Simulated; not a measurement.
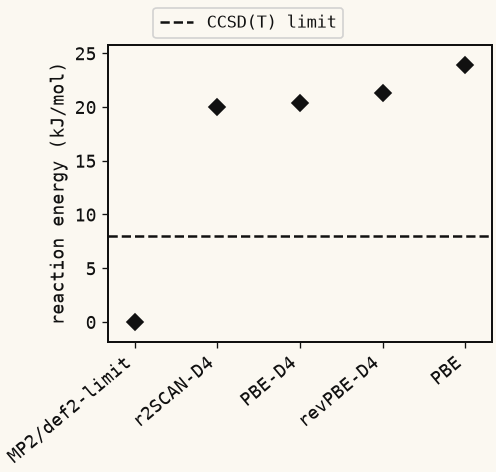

Electronic reaction energy of HfNH₂ClF₂ ([NH2][Hf]([F])([F])[Cl]) + HBr (Br) → HfNH₂BrClF ([NH2][Hf]([F])([Cl])[Br]) + HF (F) (SMILES in brackets) at several levels (functionals in def2-TZVPP unless a basis is named), isolated molecules at PBE0-D4 triple-zeta geometries, minima by their frequencies, no zero-point or thermal terms. The line is frozen-core CCSD(T) at the basis limit (MP2 extrapolated from triple and quadruple zeta, plus CCSD(T) less MP2 in a smaller set). No dispersion term is added to PBE. Core potentials past Kr.

Which level comes closest to the line (CCSD(T) limit), and which misses most?

Closest MP2/def2-limit (0.0 kJ/mol), against 8.0 kJ/mol; farthest PBE (23.9 kJ/mol).

What range do the values span, the line included?

From 0.0 kJ/mol (MP2/def2-limit) to 23.9 kJ/mol (PBE).

Known limits of this run: no scalar relativity up to krypton; outer-core shells are correlated without core-valence functions, which makes the correlated values less sure; spin-orbit coupling is left out, and with Hf it can shift these values.
